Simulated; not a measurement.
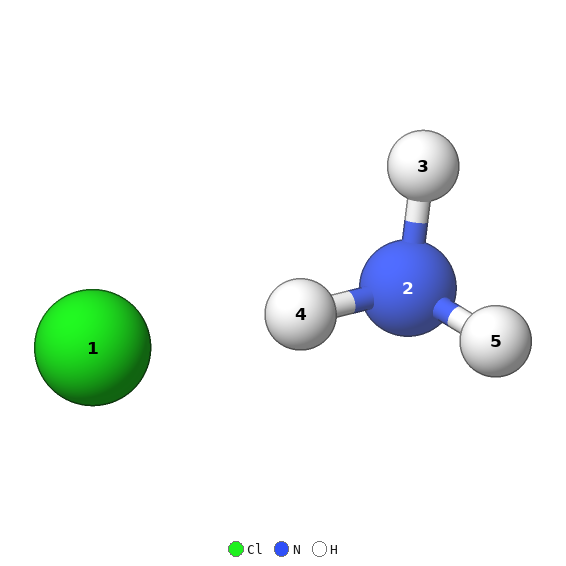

The species has charge −1 and is a spin singlet. The geometry was computed by an optimisation with PBE-D4/def2-SVPD. No frequency run is at hand to confirm it as a minimum.

What are the angles H3–N2–H5, H3–N2–H4?

```json
{"angle": "H3–N2–H5", "degrees": "104.1"}
{"angle": "H3–N2–H4", "degrees": "103.3"}
```

Timing: the calculation behind this (5 atoms in its input) took 4.7 s of wall time on 2 threads of Arm Neoverse V2. The host was shared, and the program was a development build.
